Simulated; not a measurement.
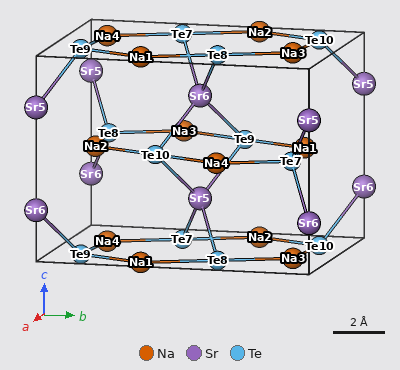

Starting structure of crystalline Na2SrTe2 (built on the K2ZnO2-72 type type). Style: ball-and-stick. Shown: the conventional cell (2 times the calculation's cell), slightly off an axis. Lengths and directions refer to the drawn axes.

Method: DFT, r2SCAN+rVV10, plane waves, PAW.

The input:
```yaml
crystal:
  lattice:
    - [-4.2187450557, 5.5838084901, 4.1293912105]
    - [4.2187450557, -5.5838084901, 4.1293912105]
    - [4.2187450557, 5.5838084901, -4.1293912105]
  atoms:
    - { symbol: Na, position: [0.3616233386, 0.8933906923, 0.2550140309] }
    - { symbol: Na, position: [0.6383766614, 0.1066093077, 0.7449859691] }
    - { symbol: Na, position: [0.8616233386, 0.6066093077, 0.4682326463] }
    - { symbol: Na, position: [0.1383766614, 0.3933906923, 0.5317673537] }
    - { symbol: Sr, position: [0.75, 0.75, 0.0] }
    - { symbol: Sr, position: [0.25, 0.25, 0.0] }
    - { symbol: Te, position: [0.3856795771, 0.2531309078, 0.6388104849] }
    - { symbol: Te, position: [0.6143204229, 0.7468690922, 0.3611895151] }
    - { symbol: Te, position: [0.1143204229, 0.7531309078, 0.8674513307] }
    - { symbol: Te, position: [0.8856795771, 0.2468690922, 0.1325486693] }
kpoints:
  mp_grid: { grid: [4, 4, 4] }
hamiltonian:
  xc: r2scan
  dispersion: rvv10
scf:
  occupations: { method: fermi_dirac, width: 0.03 }
relax:
  f_tol: 0.01
  cell: {}
  max_steps: 120
```

Launched with:
```bash
dft run input.yaml --threads 4 --pin off --max-ram 4608MiB --backend cpu --events-out ev --progress --plain --runs-dir out
```

Predict the outcome.

Answer. The largest moves relative to the cell, 0.026 Å, are those of Te7, Te8, Te9 and Te10. Te10 goes along [1 −1 0]. By element the largest moves are Te 0.026 Å, Na 0.010 Å. Sr stays in place. Cell: a 8.437 → 8.467 Å (+0.4 %), b 11.168 → 11.147 Å (−0.2 %), c 8.259 → 8.277 Å (+0.2 %). Volume +0.4 %. Among the contacts that change: Sr5–Te10 3.199 → 3.224 Å, Na1–Te7 3.047 → 3.040 Å, Na1–Te9 3.005 → 2.999 Å. The space group stays Ibam (No. 72). Over 3 accepted moves (4 points after the start) the energy falls by 0.9 meV per atom. Largest force component: 0.12 eV/Å at the start, 0.0029 eV/Å at the end. Pressure: 0.24 GPa at the start and −0.01 GPa at the end. At 1 point the geometry stayed and the basis and grid were re-selected for the new cell (energy shift of less than 0.05 meV per atom at most each time).

The structure at the end:

```
CELL_PARAMETERS angstrom
-4.23366 5.57326 4.13866
4.23366 -5.57326 4.13866
4.23366 5.57326 -4.13866
ATOMIC_POSITIONS crystal
Na 0.36250 0.89331 0.25581
Na 0.63750 0.10669 0.74419
Na 0.86250 0.60669 0.46919
Na 0.13750 0.39331 0.53081
Sr 0.75000 0.75000 0.00000
Sr 0.25000 0.25000 0.00000
Te 0.38391 0.25117 0.63508
Te 0.61609 0.74883 0.36492
Te 0.11609 0.75117 0.86727
Te 0.88391 0.24883 0.13273
```

Cost: the r2SCAN+rVV10 relaxation behind this (10 atoms in its input) took 2.1 min (wall time) on 4 threads of Arm Neoverse V1, with a peak memory of 2.8 GiB. The host was shared with other jobs. The program was a development build.
